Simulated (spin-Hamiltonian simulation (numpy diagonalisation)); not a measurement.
# Angular dependence of the EPR lines of Cu²⁺

Each point is a computed resonance of Cu²⁺ in an elongated octahedron at 9.4 GHz for one direction of the field in the zy plane. Spin S = 1/2; g = 2.0238, 2.0795 and 2.2879 along x, y and z; A⊥(⁶³Cu) = −65.9 MHz and A∥(⁶³Cu) = −339 MHz.

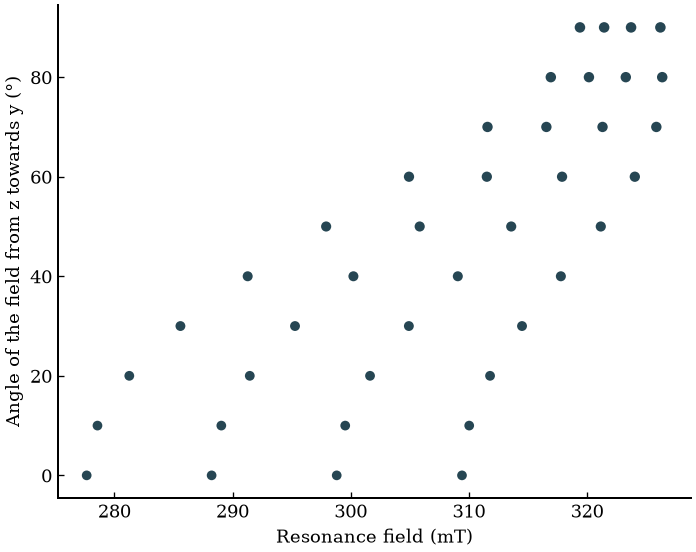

The ⁶³Cu nucleus, with spin 3/2, splits the resonance into four. With the field along z the lines run from 277.7 to 309.4 mT, so |A| = g μ_B ΔB/h = 339 MHz for a mean step of 10.59 mT. With the field along y the lines run from 319.4 to 326.2 mT, so |A| = g μ_B ΔB/h = 66.0 MHz for a mean step of 2.27 mT.
